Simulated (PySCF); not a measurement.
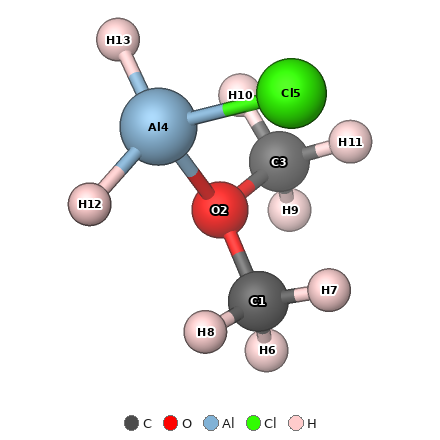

C₂H₈AlClO, SMILES C[O+](C)[AlH2-][Cl], singlet. Vertical core-electron binding energies by ΔSCF (SCAN, pcX-1 on the ionised atom, pcseg-1 elsewhere, spin-free X2C; PySCF, at a PBE0-D3(BJ)/def2-SVP geometry (no frequency check)), gas phase, against the vacuum level. One atom of each kind was ionised; within a panel, areas follow the number of like atoms and 2j + 1 (2p levels are split by first-order spin-orbit coupling, an approximation), Gaussians of 1.0 eV full width. Only the regions named are shown.

Q: Predict the Cl 2p photoelectron lines.

A:
| level | atoms | binding energy (eV) |
| --- | --- | --- |
| Cl 2p1/2 | Cl5 | 206.5 |
| Cl 2p3/2 | Cl5 | 204.8 |

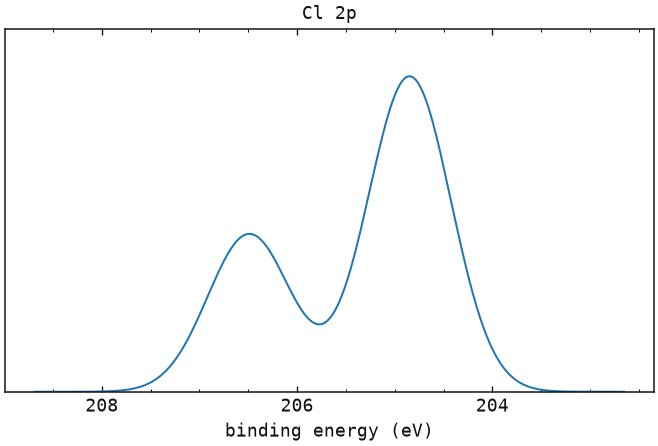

Caveats: one conformer of a flexible molecule.

The PySCF run behind this (13 atoms in its input) took 31 s of wall time on one thread of Arm Neoverse V1, with a peak memory of 0.54 GiB. The host was shared, so the time is rough.
